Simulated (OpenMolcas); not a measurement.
# HF (hydrogen fluoride): a chain of runs

Aim: the energy (UHF/3-21G), then a single-point energy (CASSCF(2,2)/3-21G), then the energy (CASPT2(2,2)/3-21G), then the energy (SC-NEVPT2(2,2)/3-21G), then the energy (MRCI(2,2)/3-21G) of HF (hydrogen fluoride). 

Program for the calculation: OpenMolcas 26.06.

## (1) The structure to begin with

HF: 2 atoms, total charge 0, spin state singlet. SMILES: `F`. The F1–H2 distance was set to 1.840 Å, away from the relaxed value.

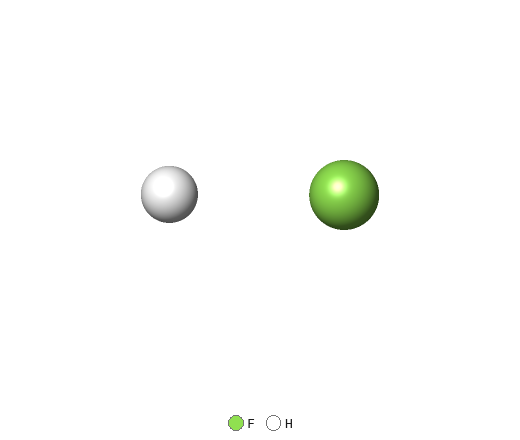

The structure, seen from a chosen angle (fluorine green, hydrogen white).

## (2) The energy at UHF/3-21G (run 1)

step1.inp reads:

```
>>> EXPORT MOLCAS_PRINT=2
&GATEWAY
BasLib
$CurrDir
Coord
2
angstrom
F       -1.169981       0.433793      -0.589190
H        0.390000      -0.144600       0.196400
Basis
3-21G
Group
NoSym
&SEWARD
&SCF
UHF
Scramble
0.25
PrOrbitals
1 1
```

The basis set 3-21G is read from a file made from the Basis Set Exchange's data (not shown).

On the command line:

```bash
$ export MOLCAS_MEM=1860
$ pymolcas step1.inp > step1.log
```

The log of the run:

```text
--- Start Module: gateway ---
[...]
--- Stop Module: gateway /rc=_RC_ALL_IS_WELL_ ---
--- Start Module: seward ---
[...]
      Basis functions           11
--- Stop Module: seward /rc=_RC_ALL_IS_WELL_ ---
--- Start Module: scf ---
[...]
       Convergence after  39 Iterations
[...]
::    Total SCF energy                                -99.3468997312
[...]
      Total spin, S                                     0.5646835637
[...]
      Total electronic charge=   10.000000
      Total            charge=   -0.000000
[...]
      Dipole Moment (debye):
      Origin of the operator (angstrom)=   -1.0914    0.4047   -0.5496
                   X=  2.5521E-01               Y= -9.4624E-02               Z=  1.2852E-01           Total=  3.0100E-01
      Quadrupole Moment (debye*angstrom):
[...]
--- Stop Module: scf /rc=_RC_ALL_IS_WELL_ ---
[...]
```

Wall time 1.9 s (1 thread of Arm Neoverse V2, shared host); peak memory 0.37 GiB.

## (3) The energy at CASSCF(2,2)/3-21G (run 2)

step2.inp reads:

```
* FH CASSCF

&GATEWAY
  BasLib = $CurrDir
  Coord
  2
  angstrom
  F       -1.169981       0.433793      -0.589190
  H        0.390000      -0.144600       0.196400
  Basis = 3-21G
  Group = NoSym

&SEWARD

&RASSCF
  FileOrb = $CurrDir/step1.UnaOrb
  Spin = 1
  Nactel = 2 0 0
  Inactive = 4
  Ras2 = 2
  OrbListing = Nothing
```

The basis set 3-21G is read from a file made from the Basis Set Exchange's data (not shown).

On the command line:

```bash
$ export MOLCAS_MEM=1860
$ pymolcas step2.inp > step2.log
```

The log of the run:

```text
--- Start Module: gateway ---
[...]
--- Stop Module: gateway /rc=_RC_ALL_IS_WELL_ ---
--- Start Module: seward ---
[...]
      Basis functions           11
--- Stop Module: seward /rc=_RC_ALL_IS_WELL_ ---
--- Start Module: rasscf ---
[...]
      Number of active orbitals                  2
[...]
      Spin quantum number                      0.0
[...]
      Active orbitals                            2
[...]
      Number of CSFs                             3
[...]
      Number of root(s) required                 1
[...]
      Convergence after 12 iterations
[...]
      printout of CI-coefficients larger than  0.05 for root  1
      energy=     -99.367791
      conf/sym  11     Coeff  Weight
             1  20  -0.88936 0.79096
             3  02   0.45721 0.20904
      Natural orbitals and occupation numbers for root  1
      sym 1:   1.581917   0.418083
      ************************************************************************************************************************
      *                                                    Final results                                                     *
[...]
::    RASSCF root number  1 Total energy:    -99.36779087
[...]
      Total electronic charge=   10.000000
      Total            charge=   -0.000000
[...]
      Dipole Moment (debye):
      Origin of the operator (angstrom)=   -1.0914    0.4047   -0.5496
                   X=  5.1249E-01               Y= -1.9001E-01               Z=  2.5808E-01           Total=  6.0445E-01
      Quadrupole Moment (debye*angstrom):
[...]
--- Stop Module: rasscf /rc=_RC_ALL_IS_WELL_ ---
[...]
```

Run time: 1.5 s. Hardware: 1 thread of Arm Neoverse V2, shared host; peak memory 0.37 GiB.

## (4) The energy at CASPT2(2,2)/3-21G (run 3)

step3.input reads:

```
&GATEWAY
 BASLIB = $CurrDir
 COORD
 2
 angstrom
 F       -1.169981       0.433793      -0.589190
 H        0.390000      -0.144600       0.196400
 BASIS = 3-21G
 GROUP = NoSym

&SEWARD

&RASSCF
 FILEORB = $CurrDir/step2.RasOrb
 SPIN = 1
 NACTEL = 2 0 0
 INACTIVE = 4
 RAS2 = 2
 ORBLISTING = Nothing

&CASPT2
 IMAGINARY = 0.1
 FROZEN = 1
```

The basis set 3-21G is read from a file made from the Basis Set Exchange's data (not shown).

On the command line:

```bash
$ export MOLCAS_MEM=1860
$ pymolcas step3.input > step3.log
```

The log of the run:

```text
--- Start Module: gateway ---
[...]
--- Stop Module: gateway /rc=_RC_ALL_IS_WELL_ ---
[...]
      Basis functions           11
[...]
--- Start Module: rasscf ---
[...]
      Number of active orbitals                  2
[...]
      Spin quantum number                      0.0
[...]
      Active orbitals                            2
[...]
      Number of CSFs                             3
[...]
      Number of root(s) required                 1
[...]
      Convergence after  4 iterations
[...]
      printout of CI-coefficients larger than  0.05 for root  1
      energy=     -99.367791
      conf/sym  11     Coeff  Weight
             1  20  -0.88936 0.79096
             3  02   0.45721 0.20904
      Natural orbitals and occupation numbers for root  1
      sym 1:   1.581917   0.418083
      ************************************************************************************************************************
      *                                                    Final results                                                     *
[...]
::    RASSCF root number  1 Total energy:    -99.36779087
[...]
      Total electronic charge=   10.000000
      Total            charge=   -0.000000
[...]
      Dipole Moment (debye):
      Origin of the operator (angstrom)=   -1.0914    0.4047   -0.5496
                   X=  5.1249E-01               Y= -1.9001E-01               Z=  2.5808E-01           Total=  6.0445E-01
      Quadrupole Moment (debye*angstrom):
[...]
--- Stop Module: rasscf /rc=_RC_ALL_IS_WELL_ ---
--- Start Module: caspt2 ---
[...]
      E2 (Variational):          -0.0852181824
      Total energy:             -99.4530090510
[...]
      Reference weight:           0.98568
[...]
::    CASPT2 Root  1     Total energy:    -99.45300905
[...]
--- Stop Module: caspt2 /rc=_RC_ALL_IS_WELL_ ---
[...]
```

Wall time 1.4 s (1 thread of Arm Neoverse V2, shared host); peak memory 0.37 GiB.

## (5) The energy at SC-NEVPT2(2,2)/3-21G (run 4)

step4.input reads:

```
&GATEWAY
BasLib = $CurrDir
Coord
2
angstrom
F       -1.169981       0.433793      -0.589190
H        0.390000      -0.144600       0.196400
Basis = 3-21G
Group = NoSym
&SEWARD
&RASSCF
FileOrb = $CurrDir/step2.RasOrb
Spin = 1
Nactel = 2 0 0
Inactive = 4
Ras2 = 2
OrbListing = Nothing
&CASPT2
SC-NEVPT2
Frozen = 1
```

The basis set 3-21G is read from a file made from the Basis Set Exchange's data (not shown).

On the command line:

```bash
$ export MOLCAS_MEM=1860
$ pymolcas step4.input > step4.log
```

The log of the run:

```text
--- Start Module: gateway ---
[...]
--- Stop Module: gateway /rc=_RC_ALL_IS_WELL_ ---
[...]
      Basis functions           11
[...]
--- Start Module: rasscf ---
[...]
      Number of active orbitals                  2
[...]
      Spin quantum number                      0.0
[...]
      Active orbitals                            2
[...]
      Number of CSFs                             3
[...]
      Number of root(s) required                 1
[...]
      Convergence after  4 iterations
[...]
      printout of CI-coefficients larger than  0.05 for root  1
      energy=     -99.367791
      conf/sym  11     Coeff  Weight
             1  20  -0.88936 0.79096
             3  02   0.45721 0.20904
      Natural orbitals and occupation numbers for root  1
      sym 1:   1.581917   0.418083
      ************************************************************************************************************************
      *                                                    Final results                                                     *
[...]
::    RASSCF root number  1 Total energy:    -99.36779087
[...]
      Total electronic charge=   10.000000
      Total            charge=   -0.000000
[...]
      Dipole Moment (debye):
      Origin of the operator (angstrom)=   -1.0914    0.4047   -0.5496
                   X=  5.1249E-01               Y= -1.9001E-01               Z=  2.5808E-01           Total=  6.0445E-01
      Quadrupole Moment (debye*angstrom):
[...]
--- Stop Module: rasscf /rc=_RC_ALL_IS_WELL_ ---
--- Start Module: caspt2 ---
[...]
      E2 (Variational):          -0.0842408629
[...]
      E2 (Variational):          -0.0842136687
      Total energy:             -99.4520045373
[...]
      Reference weight:           0.98613
[...]
::    SC-NEVPT2 Root  1     Total energy:    -99.45200454
[...]
--- Stop Module: caspt2 /rc=_RC_ALL_IS_WELL_ ---
[...]
```

Run time: 1.5 s. Hardware: 1 thread of Arm Neoverse V2, shared host; peak memory 0.37 GiB.

## (6) The energy at MRCI(2,2)/3-21G (run 5)

step5.inp reads:

```
&GATEWAY
 BASLIB=$CurrDir
 COORD
 2
 angstrom
 F       -1.169981       0.433793      -0.589190
 H        0.390000      -0.144600       0.196400
 BASIS=3-21G
 GROUP=NoSym

&SEWARD

&RASSCF
 FILEORB=$CurrDir/step2.RasOrb
 SPIN=1
 NACTEL=2 0 0
 INACTIVE=4
 RAS2=2
 ORBLISTING=Nothing

&MOTRA
 LUMORB
 FROZEN=1

&GUGA
 ELECTRONS=8
 SPIN=1
 INACTIVE=3
 ACTIVE=2
 CIALL=1

&MRCI
 SDCI
```

The basis set 3-21G is read from a file made from the Basis Set Exchange's data (not shown).

On the command line:

```bash
$ export MOLCAS_MEM=1860
$ pymolcas step5.inp > step5.log
```

The log of the run:

```text
--- Start Module: gateway ---
[...]
--- Stop Module: gateway /rc=_RC_ALL_IS_WELL_ ---
[...]
      Basis functions           11
[...]
      Number of active orbitals                  2
[...]
      Spin quantum number                      0.0
[...]
      Active orbitals                            2
[...]
      Number of CSFs                             3
[...]
      Number of root(s) required                 1
[...]
      Convergence after  4 iterations
[...]
      printout of CI-coefficients larger than  0.05 for root  1
      energy=     -99.367791
      conf/sym  11     Coeff  Weight
             1  20  -0.88936 0.79096
             3  02   0.45721 0.20904
      Natural orbitals and occupation numbers for root  1
      sym 1:   1.581917   0.418083
      ************************************************************************************************************************
      *                                                    Final results                                                     *
[...]
::    RASSCF root number  1 Total energy:    -99.36779087
[...]
      Dipole Moment (debye):
      Origin of the operator (angstrom)=   -1.0914    0.4047   -0.5496
                   X=  5.1249E-01               Y= -1.9001E-01               Z=  2.5808E-01           Total=  6.0445E-01
      Quadrupole Moment (debye*angstrom):
[...]
--- Start Module: guga ---
[...]
--- Stop Module: guga /rc=_RC_ALL_IS_WELL_ ---
[...]
       (But an ACPF correction will be computed)
       USE THE DEFAULT ACPF G-VALUE GFAC=  0.25000000000000000
[...]
                      CI ENERGY:   -99.45515182
[...]
                ACPF CORRECTION:    -0.00100609
[...]
      Total electronic charge=   10.000000
      Total            charge=   -0.000000
[...]
     ACPF CORRECTION:     -0.00100609
[...]
  CI State   1     Total energy:    -99.45515182     QDav:     -0.00134662     QACPF:     -0.00100609
[...]
```

Wall time 1.6 s (1 thread of Arm Neoverse V2, shared host); peak memory 0.37 GiB.

## (7) Outcome

```
                                                   quantity         value
                             run 1, UHF/3-21G: total energy  -99.34690 Eh
                            run 1, UHF/3-21G: dipole moment        0.30 D
                              run 1, UHF/3-21G: HOMO energy     -13.83 eV
                              run 1, UHF/3-21G: LUMO energy       3.19 eV
                            run 1, UHF/3-21G: HOMO–LUMO gap      17.02 eV
                                     run 1, UHF/3-21G: ⟨S²⟩         0.884
                     run 2, CASSCF(2,2)/3-21G: total energy  -99.36779 Eh
   run 2, CASSCF(2,2)/3-21G: dipole moment (CASSCF density)        0.60 D
                     run 3, CASPT2(2,2)/3-21G: total energy  -99.45301 Eh
   run 3, CASPT2(2,2)/3-21G: dipole moment (CASSCF density)        0.60 D
                  run 4, SC-NEVPT2(2,2)/3-21G: total energy  -99.45200 Eh
run 4, SC-NEVPT2(2,2)/3-21G: dipole moment (CASSCF density)        0.60 D
                       run 5, MRCI(2,2)/3-21G: total energy  -99.45515 Eh
     run 5, MRCI(2,2)/3-21G: dipole moment (CASSCF density)        0.60 D
```

In words: ⟨S²⟩ (run 1, UHF/3-21G) is 0.88 where a pure singlet has 0.00: the reference is spin-contaminated.
